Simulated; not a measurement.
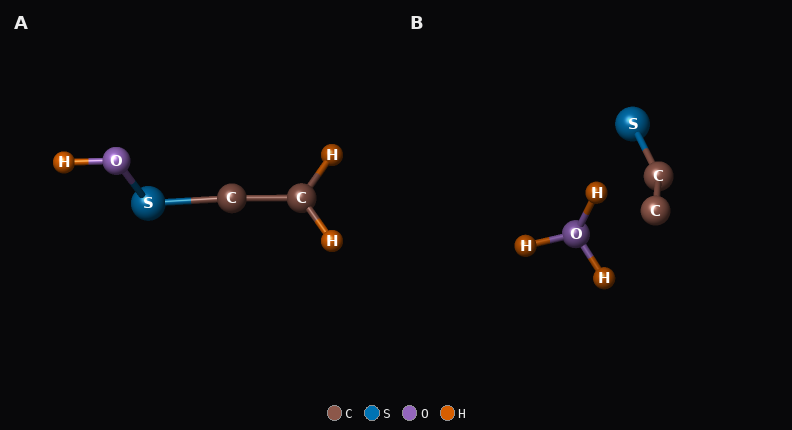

2 stationary structures of one formula. The species has charge +1 and is a spin singlet. Geometries: PBE-D4/def2-SVP. Electronic energies: PBE-D4/def2-SVP, without zero-point energy. No frequency run is at hand to confirm each as a minimum. Each is one conformer, not always the lowest.

### Which structure is the most stable?

A is lowest (Cs); B lies 3.635 eV above it (C1).

Of two timed runs behind this (inputs of 7 atoms), the shorter needed 33 s of wall time and the longer 52 s, on 2 threads of Intel Xeon Platinum 8175M. The hosts were shared, so the times are rough. The program was a development build.
